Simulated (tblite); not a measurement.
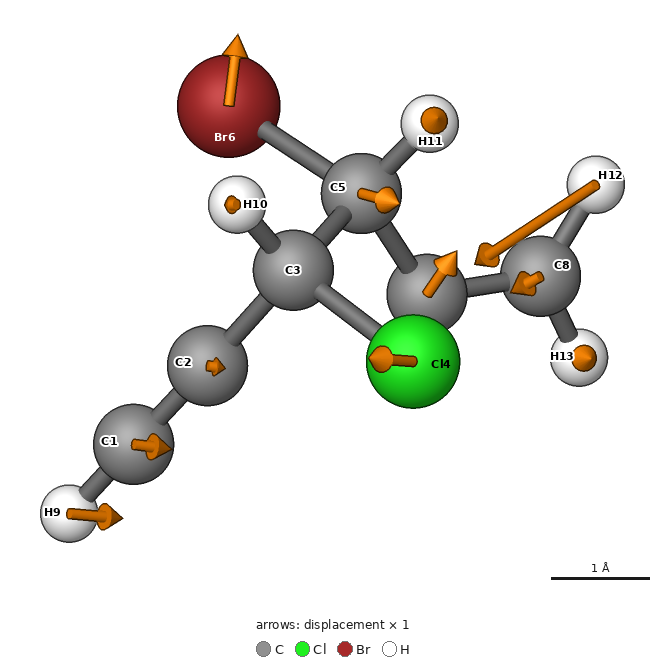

This is a relaxation of C6H5BrCl (multiplicity 2). The starting structure is drawn; orange arrows show the displacements, at their true length. The two geometries are superimposed by the best rigid fit.

The picture is a ball-and-stick view, seen from a free direction.

Level of theory: GFN2-xTB geometry optimisation, gas phase (tblite 0.8.0). 

Atoms of which element are displaced furthest, and by how much?

Answer. Hydrogen: up to 1.97 Å, against 0.78 Å for chlorine.

Describe the change and its energy.

Answer. Over 138 geometry steps the energy falls by 24.9 kcal/mol. The largest move after the best rigid fit is that of an H atom, 1.97 Å. Largest moves by element: H 1.97 Å, Cl 0.78 Å, Br 0.76 Å, C 0.64 Å. Among the contacts that change: Br–C 1.948 → 2.919 Å, Br–C 2.831 → 3.451 Å, Br–C 2.812 → 3.211 Å, C–C 1.500 → 1.315 Å. Bonds break, among them: Br–C (1.95 → 2.92 Å). Among the angles between lasting bonds that change: C–C–C 123.6° → 177.8°, C–C–C 105.2° → 123.3°, C–C–H 113.3° → 120.4°.

The GFN2-xTB geometry optimisation behind this (13 atoms in its input) needed 0.98 s on one thread of Arm Neoverse V2, with a peak memory of 0.18 GiB. The host was shared with other jobs, which can slow a run.
